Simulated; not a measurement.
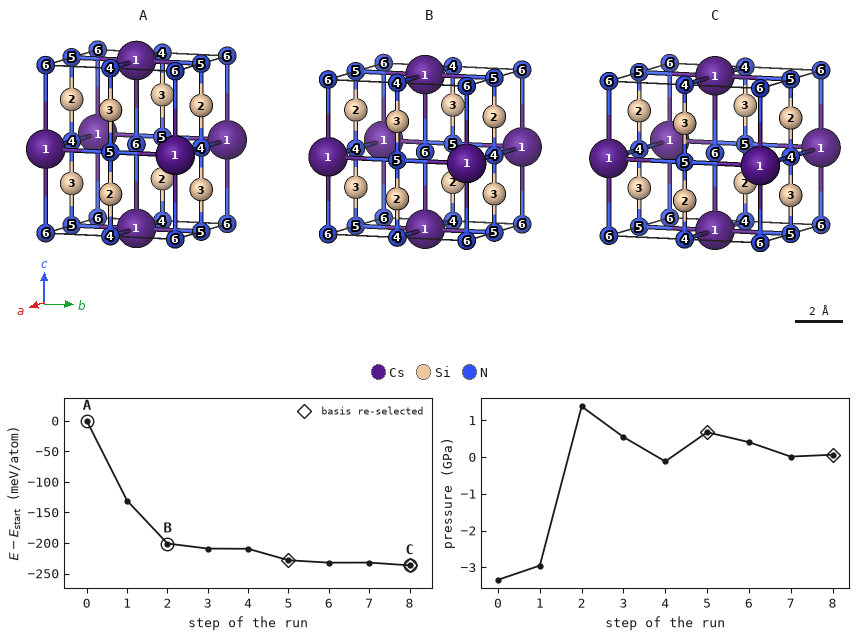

Frames of a relaxation of solid CsSi2N3 (a generated structure, set up in I4/mmm) (coarse preliminary run), marked on the history of the run. The picture is a ball-and-stick view of the conventional cell (2 times the calculation's cell), seen slightly off an axis. Lengths and directions refer to the drawn axes.

All numbers below come from an electronic-structure code, DFT PBE, scalar-relativistic, plane waves, PAW. Settings: plane-wave cutoff 420 eV; k-point mesh 4 × 4 × 4; occupations gaussian; smearing width 0.1 eV; collinear spin; cell and atoms relaxed; force threshold 0.04 eV/Å; at most 70 steps.

### What happens along the run?

No atom moves by more than 0.005 Å relative to the cell. Cell: a = b 6.031 → 7.046 Å (+16.8 %), c 7.306 → 6.720 Å (−8.0 %). Volume +25.5 %. Some distances before and after: Cs1–N4 3.015 → 3.523 Å, Cs1–Si2 3.525 → 3.903 Å, Cs1–N6 3.653 → 3.360 Å, Si2–N4 1.827 → 1.680 Å. The space group stays I4/mmm (No. 139). The energy falls by 237 meV per atom in 6 accepted moves (8 points after the start). All forces vanish by symmetry, so only the cell relaxes. The pressure goes from −3.34 to 0.06 GPa. The SCF was repeated twice at an unchanged geometry on a basis and grid sized afresh for the cell, which shifted the energy by 18.8 meV per atom at most. Cost: 72 s on 1 thread of Arm Neoverse V1, on a shared host, peak memory 0.48 GiB. Energy changes below include the shifts from bases selected anew. From step 0 to 2: volume +5.1 %, energy −201 meV per atom. From step 2 to 8: volume +19.4 %, energy −35.7 meV per atom.

| step | E − E(0), meV/atom | pressure, GPa | volume, Å³/atom | note |
| --- | --- | --- | --- | --- |
| 0 | 0.00 | -3.34 | 22.144 |  |
| 1 | -130.65 | -2.95 | 23.627 |  |
| 2 | -200.86 | 1.38 | 23.280 |  |
| 3 | -209.12 | 0.55 | 24.488 |  |
| 4 | -209.48 | -0.12 | 25.390 |  |
| 5 | -228.23 | 0.68 | 25.390 | same geometry, new basis |
| 6 | -232.19 | 0.41 | 26.543 |  |
| 7 | -232.08 | 0.01 | 27.800 |  |
| 8 | -236.61 | 0.06 | 27.800 | same geometry, new basis |
